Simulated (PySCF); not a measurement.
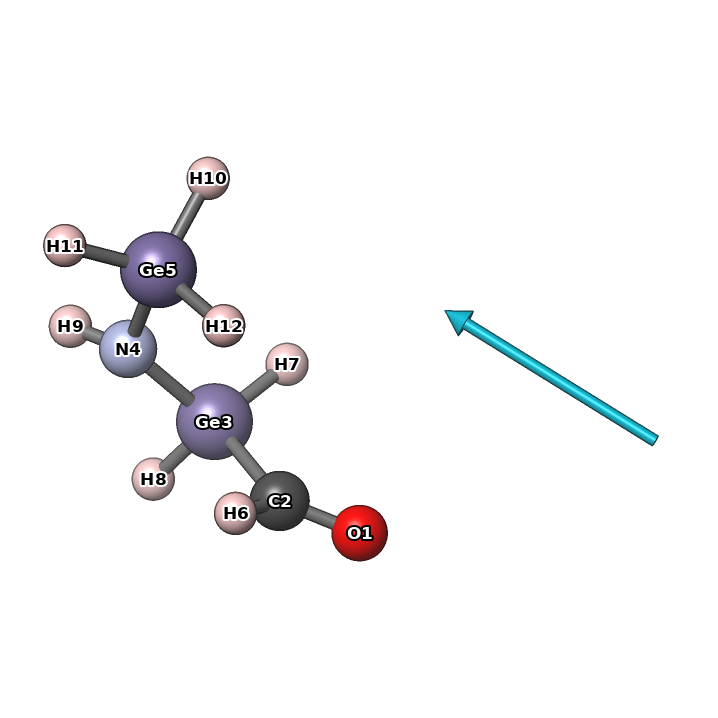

The arrow beside the molecule shows the direction of the dipole moment, from the negative to the positive end (its length means nothing). The geometry was computed by an optimisation with GFN2-xTB. No frequency run is at hand to confirm it as a minimum. Level of theory: ωB97X-D/def2-SVPD, gas phase (PySCF 2.14.0).

How large is the dipole moment?

2.80 D; it points from the side of O1 to the side of H11 (the outermost atoms at the two ends).

The geometry is semi-empirical. Around Ge such bond lengths and angles can be off by a tenth of an ångström or more and by several degrees, and values that hang on the shape move with them.

The TDDFT wB97X-D/def2-SVPD run behind this (12 atoms in its input) took 47 s of wall time on one thread of Arm Neoverse V1, with a peak memory of 0.87 GiB. The host was shared with other jobs.
